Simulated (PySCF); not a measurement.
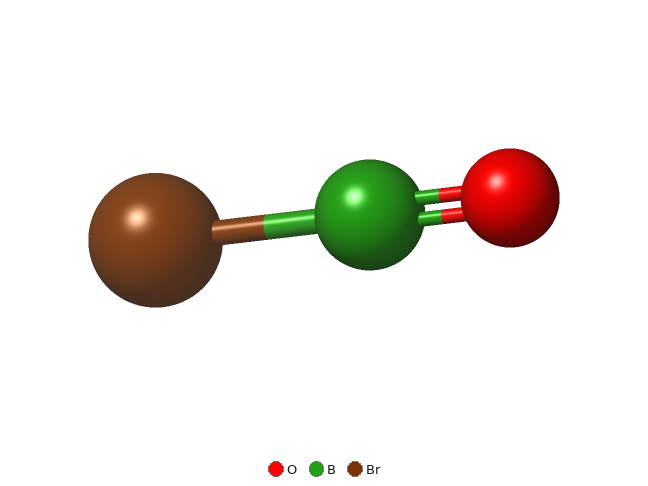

Computed geometry: PBE0-D3(BJ)/def2-TZVP optimisation. No frequency run is at hand to confirm it as a minimum.

Give the structural formula.

SMILES: O=BBr

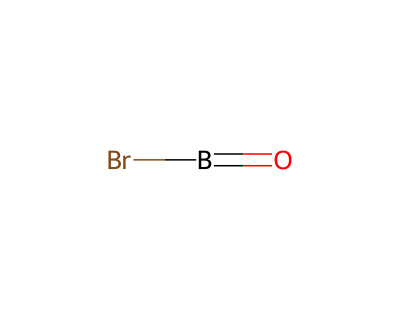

Run time: the PBE0-D3(BJ)/def2-TZVP geometry optimisation behind this (3 atoms in its input) needed 6.3 s (wall time) on one thread of AMD EPYC 9R45, with a peak memory of 0.42 GiB. The host was shared, so the time is rough.
